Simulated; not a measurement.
# Relaxing antifluorite-type Li2O, size series (96 atoms), part 2 of 2

Aim: bring antifluorite-type Li2O, size series (96 atoms) to a nearby minimum of the energy and see what moves.

Kohn-Sham DFT, RPBE, PAW (set soft_2), plane waves.

The cell: 32 O and 64 Li. Only the Γ point is sampled, in a cell whose shortest periodic width is 9 Å.

So far. Step 3 (Relaxation): The relaxation changed the energy by -9.94 meV/atom, and atoms moved by 0.05 Å r.m.s., 0.12 Å at most.

### 4. Local order after relaxation

Bonds before and after, by the cutoffs listed below:

```
pair  bonds before  bonds after  mean before (Å)  mean after (Å)  spread before (Å)  spread after (Å)
Li-O           256          256            1.997           1.996              0.042             0.001
```

Density 2.03 g/cm³, 8.164 Å³ an atom.

Pair distribution functions g(r), in bins of 0.2 Å:

```
r (Å)  total  Li-Li   Li-O    O-O
 1.90   4.44   0.00  10.00   0.00
 2.10   0.00   0.00   0.00   0.00
 2.30   2.40   5.40   0.00   0.00
 2.50   0.00   0.00   0.00   0.00
 2.70   0.00   0.00   0.00   0.00
 2.90   0.00   0.00   0.00   0.00
 3.10   0.00   0.00   0.00   0.00
 3.30   3.63   5.45   0.00  10.90
 3.50   0.00   0.00   0.00   0.00
 3.70   0.00   0.00   0.00   0.00
 3.90   4.64   2.46   8.00   0.00
 4.10   0.00   0.00   0.00   0.00
 4.30   0.00   0.00   0.00   0.00
 4.50   0.00   0.00   0.00   0.00
 4.70   0.91   1.36   0.00   2.73
 4.90   0.00   0.00   0.00   0.00
 5.10   4.00   4.37   4.63   0.00
 5.30   0.00   0.00   0.00   0.00
 5.50   0.00   0.00   0.00   0.00
 5.70   2.46   3.69   0.00   7.40
 5.90   1.94   0.00   4.37   0.00
 6.10   0.00   0.00   0.00   0.00
 6.30   0.00   0.00   0.00   0.00
 6.50   0.92   1.38   0.00   2.75
 6.70   0.00   0.00   0.00   0.00
 6.90   3.58   3.05   5.00   0.00
 7.10   0.00   0.00   0.00   0.00
 7.30   1.48   2.21   0.00   4.42
```

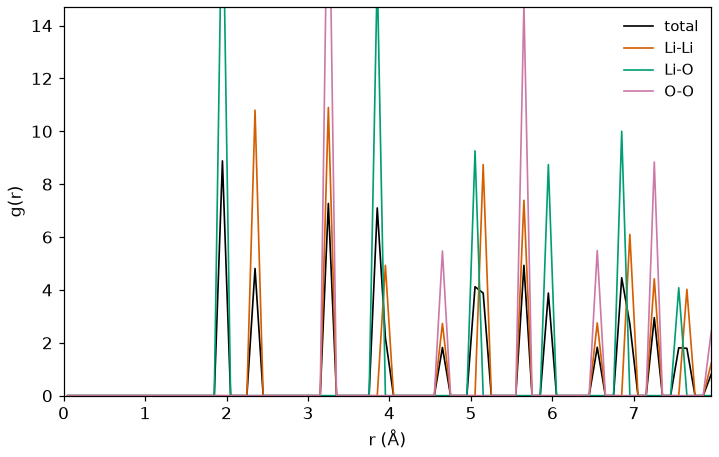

Pair distribution functions, with peaks cut at 14.

Bonds by pair of elements; cutoffs follow the first minimum of g(r), held within bounds set by covalent radii, and pairs that aren't listed don't count as bonded:

```
pair A-B  cutoff (Å)  bonds  mean length (Å)  spread (Å)  shortest (Å)  B about A  A about B
    Li-O        2.38    256             2.00       0.001          1.99          4          8
```

How many atoms have how many bonded neighbours:

```csv
element,mean,4,8
Li,4,64,0
O,8,0,32
```

Bond angles, per cent of each kind in bins of 5°:

```csv
angle (°),Li-O-Li,O-Li-O
70–75,42.9,0.0
75–80,0.0,0.0
80–85,0.0,0.0
85–90,0.0,0.0
90–95,0.0,0.0
95–100,0.0,0.0
100–105,0.0,0.0
105–110,42.9,100.0
110–115,0.0,0.0
115–120,0.0,0.0
120–125,0.0,0.0
125–130,0.0,0.0
130–135,0.0,0.0
135–140,0.0,0.0
140–145,0.0,0.0
145–150,0.0,0.0
150–155,0.0,0.0
155–160,0.0,0.0
160–165,0.0,0.0
165–170,0.0,0.0
170–175,0.0,0.0
175–180,14.3,0.0
```

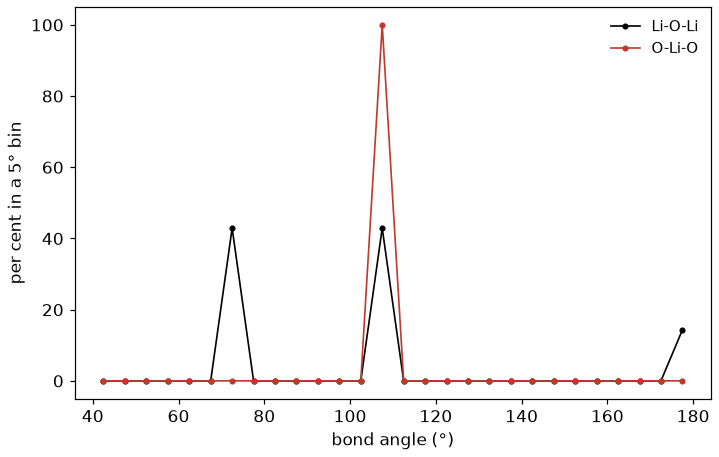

Distributions of the most common bond angles.

Bond angles (no mean is given where the spread exceeds 20°):

```
  angle  count  mean (°)  spread (°)
Li-O-Li    896         -           -
 O-Li-O    384       110           0
```

With the cutoffs above, all Li atoms have 4 and all O atoms have 8 bonded neighbours.

### 5. Single point at the relaxed geometry

The electronic structure is read at the final geometry, in a run of its own.

The input, input.yaml:

```yaml
crystal:
  lattice:
    - [9.22, 0.0, 0.0]
    - [0.0, 9.22, 0.0]
    - [0.0, 0.0, 9.22]
  atoms:
    - { symbol: O, position: [0.99995, 0.99973, 4.0e-05] }
    - { symbol: Li, position: [0.12488, 0.12472, 0.12497] }
    - { symbol: Li, position: [0.37503, 0.37445, 0.37485] }
    - { symbol: O, position: [0.99991, 0.24963, 0.24997] }
    [... 86 atom lines left out ...]
    - { symbol: O, position: [0.74998, 0.4997, 0.74993] }
    - { symbol: Li, position: [0.87495, 0.62471, 0.87488] }
    - { symbol: Li, position: [0.62492, 0.87449, 0.625] }
    - { symbol: O, position: [0.75, 0.74966, 0.49994] }
    - { symbol: Li, position: [0.8749, 0.8748, 0.62484] }
    - { symbol: Li, position: [0.62496, 0.62496, 0.87498] }
kpoints:
  mp_grid: { grid: [1, 1, 1] }
hamiltonian:
  xc: rpbe
scf:
  occupations: { method: fixed }
output:
  forces: true
  stress: true
  populations: true
  dos:
    method: { smearing: { sigma: 0.15 } }
    de: 0.1
    projected: { site_lists: { Li: [Li], O: [O] } }
  eigenvalues: true
  write_density: true
  write_potential: true
  volumetric_format: npy
  elf: true
```

The run is started by

```sh
> dft run input.yaml --threads 4 --pin off --max-ram 8192MiB --backend cpu --events-out ev --progress --plain --runs-dir out
```

Numbers of over 12 decimals in the logs are rounded to 6 here.

The log of the run:

```text
[...]
Crystal: 96 atoms, lattice volume = 783.777 Å³
Basis set: ecut = 420 eV, 15419 PW (Γ), exchange–correlation on 128×128×128 points (8 copies of the dense FFT grid, shifted against one another)
Bands: 288, of which v1, the nominal top of the filled ones, is band 192 counted from 1 (191 counted from 0)
Symmetry: 1 space group operations
[...]
k-points: 1
[...]
SCF iter   1: F=—  HF=-31454.123151 eV  |F-HF|=—  |Δ(HF+E_count)|=         —  Δρ=4.55e-3  dr2=1.74e-1  ethr=1.77e-3  ⟨swp⟩=4.0  Hψ=985  notcnv=0  defer=70
[...]
SCF iter   8: F=-31454.044316 eV  HF=-31454.044316 eV  |F-HF|=1.53e-8  |Δ(HF+E_count)|=   1.31e-7  Δρ=1.49e-6  dr2=1.31e-8  ethr=2.60e-11  ⟨swp⟩=25.0  Hψ=2663  notcnv=0
SCF 1 converged in 8 iterations: F = -31454.044316 eV  dr2 = 1.31e-8
[...]
SCF converged after 8 iterations
Free energy (F): -31454.044316 eV
[...]
Internal energy: -31454.044316 eV  (E = F + TS)
E sigma→0 (E₀):  -31454.044316 eV
Fermi energy:    3.159320 eV
[...]
--- Forces (eV/Å), atoms counted from 1 ---
  atom   1  O      0.00025788    -0.00322494    -0.00262669
  atom   2  Li     0.00202889    -0.00128493    -0.00088959
  atom   3  Li    -0.00373104     0.00091272     0.00220097
  atom   4  O     -0.00034805     0.00255786    -0.00018065
  atom   5  Li     0.00212975     0.00145203    -0.00253273
  atom   6  Li     0.00127946    -0.00051873     0.00124936
  atom   7  O     -0.00056766    -0.00079489     0.00001676
  atom   8  Li     0.00735383     0.00739794    -0.00386121
  atom   9  Li     0.00381631     0.00096572     0.00181422
  atom  10  O     -0.00221126    -0.00044465     0.00000657
  atom  11  Li    -0.00067267    -0.00207513     0.00189211
  atom  12  Li     0.00192230    -0.00176623     0.00478585
  atom  13  O     -0.00183354    -0.00080229    -0.00237660
  atom  14  Li    -0.00404063    -0.00057838    -0.00004435
[...]
atom  95  Li     0.00105356    -0.00097993     0.00253153
  atom  96  Li     0.00038538    -0.00342012     0.00133675
  max |Σ_I F_I| component: 2.19e-6 eV/Å
--- Stress (GPa, compression-positive) ---
        4.599834      -0.000265      -0.000138
       -0.000265       4.599872       0.000238
       -0.000138       0.000238       4.599832
  P = ⅓ Tr σ = 4.5998 GPa (45.998 kbar)
--- Band table (eV) ---
[...]
--- Löwdin populations: 96 sites ---
  site symbol       q [e]
     0      O      7.2993
     1     Li      2.2686
     2     Li      2.2686
[...]
95     Li      2.2686
  spilling = 0.013620 (of n_electrons = 384.000000)
```

Run time: 3.7 s. Hardware: 4 threads of AMD EPYC 9R45, shared host; peak memory 1 GiB.

Read from the output:

- free energy: -31454.0443 eV
- free energy per atom: -327.6463 eV/atom
- SCF cycles: 8
- pressure: 4.6 GPa
- r.m.s. force component: 0.00224 eV/Å
- longest force: 0.01112 eV/Å
- Fermi energy: 3.159 eV
- gap (highest filled to lowest empty level): 5.142 eV
- spilling of the projection: 0.01362

Löwdin charges by element (they lack the spilled electrons, 0.054 e an atom on average):

```
element  coordination  atoms  mean charge (e)  spread  least   most
     Li           all     64            0.731       0  0.731  0.731
      O           all     32            -1.30       0  -1.30  -1.30
```

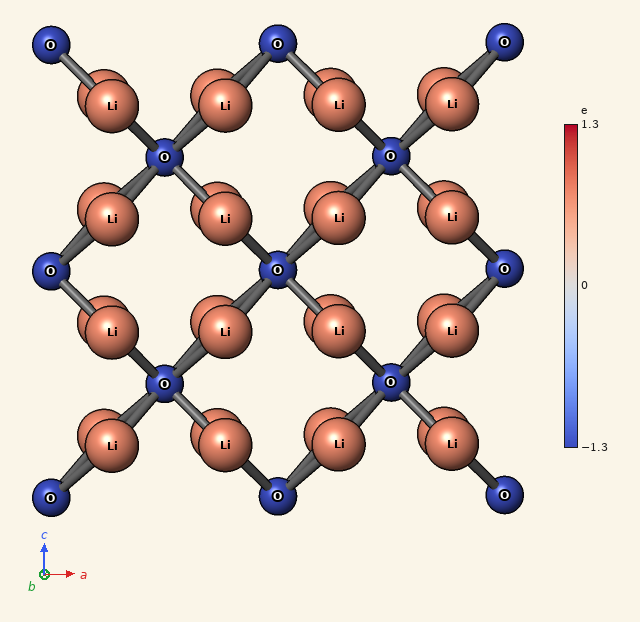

Atoms coloured by Löwdin charge. Drawn is a slice 4 Å thick, seen along the normal of the ac plane.

States in the cell by windows of 1 eV, zero at the Fermi level; the larger projections on atomic orbitals stand beside the total:

| from (eV) | to (eV) | total | O p | Li s |
| --- | --- | --- | --- | --- |
| -14 | -4 | 0.0 | 0.0 | 0.0 |
| -4 | -3 | 0.1 | 0.1 | 0.0 |
| -3 | -2 | 30.1 | 24.0 | 4.9 |
| -2 | -1 | 84.8 | 76.5 | 5.9 |
| -1 | 0 | 73.9 | 71.2 | 0.7 |
| 0 | 1 | 3.1 | 3.1 | 0.0 |
| 1 | 4 | 0.0 | 0.0 | 0.0 |
| 4 | 5 | 0.5 | 0.0 | 0.0 |

With fixed occupations the program's Fermi level is the highest filled level; weight inside the gap is the broadening of levels at its edges.

Between -26 and -14 eV lie 64 more states.

The stored curve holds about 256 of the 384 electrons; the rest, give or take the few that broadening carries across the Fermi level, lie in deeper levels below its range.

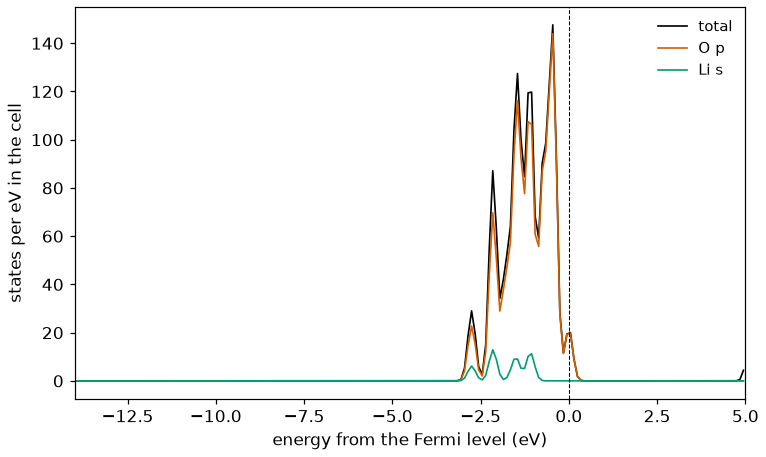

Total and projected density of states, with the broadening of the input.

The levels nearest the highest filled one (over half full), pooled over k-points and spins:

| level less the highest filled one (eV) | occupation |
| --- | --- |
| -0.441 | 2 |
| -0.440 | 2 |
| -0.44 | 2 |
| -3.0e-4 | 2 |
| -1.0e-4 | 2 |
| 0 | 2 |
| 5.14 | 0 |
| 5.14 | 0 |
| 5.14 | 0 |
| 5.41 | 0 |
| 6.25 | 0 |
| 6.25 | 0 |

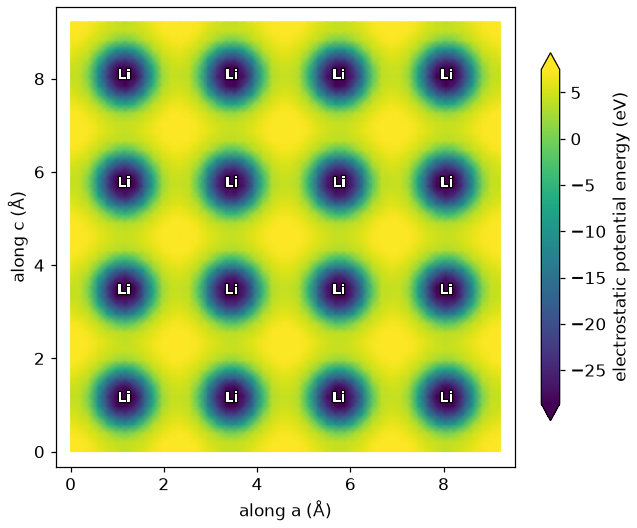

Electrostatic potential energy in the ac plane at fractional y = 0.124, with atoms of Li within 0.2 Å of it. With pseudopotentials it is smooth inside the atoms' cores, unlike the true potential.

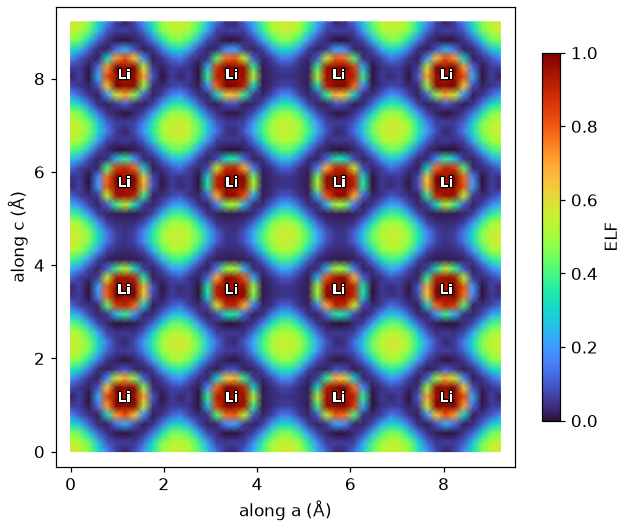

ELF in the ac plane at fractional y = 0.124, with atoms of Li within 0.2 Å of it. It is the smooth field of the valence electrons, not physical close to the nuclei.

Mean Löwdin charges: Li +0.73, O -1.30 e (they miss 1.4 % of the electrons, so they add up to more than the cell's charge).

A closer look about O7, picked at random: 10 atoms, nearest first, numbered in the order of the input, with positions taken from that point.

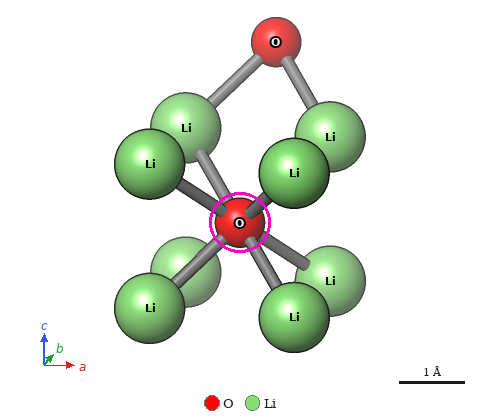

The atoms of the table, within 3.3 Å (arrows a, b, c point along x, y, z); some may hide others; the central atom is ringed.

```
atom      x      y      z  distance (Å)  bonds  Löwdin charge (e)
  O7   0.00   0.00   0.00          0.00      8              -1.30
 Li8   1.15   1.15   1.15          1.99      4               0.73
Li33  -1.15  -1.15  -1.15          2.00      4               0.73
Li35   1.15  -1.15  -1.15          2.00      4               0.73
Li29  -1.15  -1.15   1.15          2.00      4               0.73
Li12  -1.15   1.15   1.15          2.00      4               0.73
 Li2  -1.15   1.15  -1.15          2.00      4               0.73
 Li6   1.15   1.15  -1.15          2.00      4               0.73
Li27   1.15  -1.15   1.15          2.00      4               0.73
 O22   0.00   2.30   2.31          3.26      8              -1.30
```

The column of bonds counts only the pairs Li-O within 2.38 Å; other neighbours, such as metal atoms beside each other in a compound, aren't counted, and periodic images can show an atom twice.

### 6. A changed input

A doubtful change is made on purpose, to see how the program answers.

This step: Kohn-Sham DFT, RPBE, PAW (set soft_2), localised support functions (medium).

The input, input.yaml:

```yaml
crystal:
  lattice:
    - [9.22, 0.0, 0.0]
    - [0.0, 9.22, 0.0]
    - [0.0, 0.0, 9.22]
  atoms:
    [... the 96 atom lines of step 2 ...]
kpoints:
  mp_grid: { grid: [1, 1, 1] }
hamiltonian:
  xc: rpbe
scf:
  occupations: { method: fixed }
  eigensolver: { kind: { support_functions: { accuracy: medium, spacing: 0.6 } } }
  max_iter: 50
output:
  forces: true
```

The log of the run:

```text
Warning: scf.eigensolver.kind.support_functions: disabling space-group detection — the functions' gradient is summed over unrotated k-points, so no spatial operation reduces the k-mesh or symmetrises the density; time reversal is kept, so that k and −k are solved as one point where they differ and the mesh holds both, and exact exchange and, on two spinor components, a DFT+U term hold to it where the run has them: [...]
Warning: basis.ecutwfc = 464 eV, auto-derived: no grid that the accuracy of the support functions lays serves the files at the lower one that their records recommend; a deck with other species or settings can derive another value
settings of this run that can trade accuracy for cost: scf.eigensolver.kind.support_functions [...]
[...]
Crystal: 96 atoms, lattice volume = 783.777 Å³
Basis set: ecut = 464 eV, 17845 PW (Γ), exchange–correlation on 144×144×144 points (8 copies of the dense FFT grid, shifted against one another)
Bands: 231, of which v1, the nominal top of the filled ones, is band 192 counted from 1 (191 counted from 0)
Symmetry: 1 space group operations
k-points: 1
[...]
SCF iter   1: F=—  HF=-30791.688556 eV  |F-HF|=—  |Δ(HF+E_count)|=         —  Δρ=2.30e-1  dr2=2.07e2  ethr=1.00e-1
[...]
SCF iter  11: F=-30805.510099 eV  HF=-30805.510099 eV  |F-HF|=7.01e-8  |Δ(HF+E_count)|=   7.86e-4  Δρ=6.19e-6  dr2=3.87e-7  ethr=7.34e-10
SCF 1 converged in 11 iterations: F = -30805.515583 eV  dr2 = 3.87e-7
[...]
SCF converged after 11 iterations
Stability not checked: this state was not tested for a lower state beside it, because the mixer in use, unlike msr1, does not test its closes by its own steps (another_mixer; see scf.mixing.algorithm and scf.lower_state_search)
Free energy (F): -30805.515583 eV
[...]
Internal energy: -30805.515583 eV  (E = F + TS)
E sigma→0 (E₀):  -30805.515583 eV
Fermi energy:    4.931481 eV
[...]
--- Forces (eV/Å), atoms counted from 1 ---
  atom   1  O     -6.63725506     7.19540311     6.21053054
  atom   2  Li    -2.08151685    -2.15544455    -1.99903335
  atom   3  Li     1.59721696     1.83644705     1.93208593
  atom   4  O      2.28340528     8.69156793     1.05775950
  atom   5  Li    -1.99775115     1.79550124     1.94237604
  atom   6  Li     1.94629254    -1.04603302    -1.94170404
  atom   7  O     -5.01838845     2.02185714     7.12378278
  atom   8  Li     1.30259086    -0.31667672     1.93195558
  atom   9  Li    -1.39282108     1.76955297    -0.97517381
  atom  10  O     -7.01410816     1.65810027    -0.78549197
  atom  11  Li     1.87400027     2.03733830    -1.97394308
  atom  12  Li    -2.25190046    -2.31568422     1.81949997
  atom  13  O     14.15612719     2.72888439     7.17831056
  atom  14  Li    -2.13414648    -2.17398526    -2.29798473
[...]
atom  95  Li     1.96284402     2.11244428    -1.95922897
  atom  96  Li    -2.26733564    -2.29130414     2.26995137
  max |Σ_I F_I| component: 6.10e1 eV/Å
--- Band table (eV) ---
[...]
guard bands above this table: 31 of the run's 231 bands (output.publish_guard_bands: true publishes all)
[...]
```

The job ended after 25 s (4 threads; peak memory 1.8 GiB).

The program notes that the band table was not solved further than the SCF left it, the forces don't sum to zero within tolerance, the grid leaves an egg-box force and it switched symmetry off.

The SCF closed, but on a changed input, so its numbers are not taken as the system's.

The fault in the input: a grid far too coarse (support_functions.spacing = 0.6). The fix is to leave the spacing at the level's default.

Against the single point at the start:

| Quantity | Value |
| --- | --- |
| r.m.s. difference of force components | 3581 meV/Å |
| longest difference of force vectors | 16740 meV/Å |
| force difference over r.m.s. force | 1415 % |
| energy difference | 6746 meV/atom |
| gap difference | -1.801 eV |

### 7. Summary of results

```
energy change in the relaxation                  : -9.939 meV/atom
r.m.s. displacement                              : 0.05 Å
largest displacement                             : 0.121 Å
free energy per atom                             : -327.6463 eV/atom
density                                          : 2.026 g/cm³
pressure                                         : 4.6 GPa
r.m.s. force component                           : 0.00224 eV/Å
gap (highest filled to lowest empty level) : 5.142 eV
wall time of the 4 DFT runs                      : 37 s
```

**Reading.** Relaxation lowers the energy by 9.94 meV/atom and moves atoms by 0.05 Å r.m.s.; the r.m.s. force component goes from 0.25 to 0.0022 eV/Å, the pressure goes from 4.9 to 4.6 GPa, and the gap from 5.02 to 5.14 eV. By the final cutoffs no bond was broken or made. The r.m.s. move is of the size of the random displacements put into the start (0.052 Å r.m.s. in three dimensions). From the first step to the last the energy fell by 0.954 eV, and the largest move was 0.12 Å (Li8). The Li-O bonds go from 1.997 Å (spread 0.042) to 1.996 Å (spread 0.001). With the cutoffs above, all Li atoms have 4 and all O atoms have 8 bonded neighbours. The highest filled and lowest empty levels differ by 5.14 eV at Γ alone; the mesh holds the band edges only if they fold onto it, so the gap at this level can be narrower or closed, while semilocal functionals tend to narrow gaps against experiment.

What to keep in mind: The pressure of 4.6 GPa shows the cell to be compressed for this functional.

[Logs are printed without paths, hosts, clocks, repeated set-up lines and the standing remarks that a program may print on its own settings, such as how far it seeks lower states.]

[Hosts, paths, dates, database ids (printed as entryN), source tags and the programs' standing remarks are cut or masked in the printed files.]
